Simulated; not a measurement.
# 1T-PtS₂ monolayer from above and from the side

1T-PtS₂ monolayer; a = 3.542 Å in the plane. Cell and atoms were relaxed with PBE with D3(BJ) dispersion.

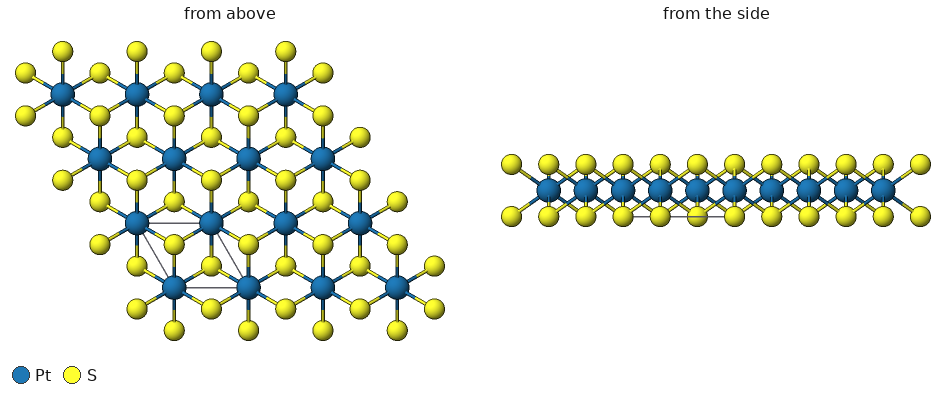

From bottom to top the planes hold S, Pt, S, and the layer measures 2.48 Å from the lowest to the highest nuclei. Each Pt has six S neighbours, 2.39 Å away, at the corners of an octahedron. Seen from above, the upper and lower neighbours of Pt show at different places, turned by about 60°, which tells the octahedron from a prism.

Run time: 20 s on 2 threads of Arm Neoverse V2, shared host (cell relaxation, PBE-D3(BJ), PtS2, 3 atoms, k-mesh 12×12×1, cutoff 420 eV).
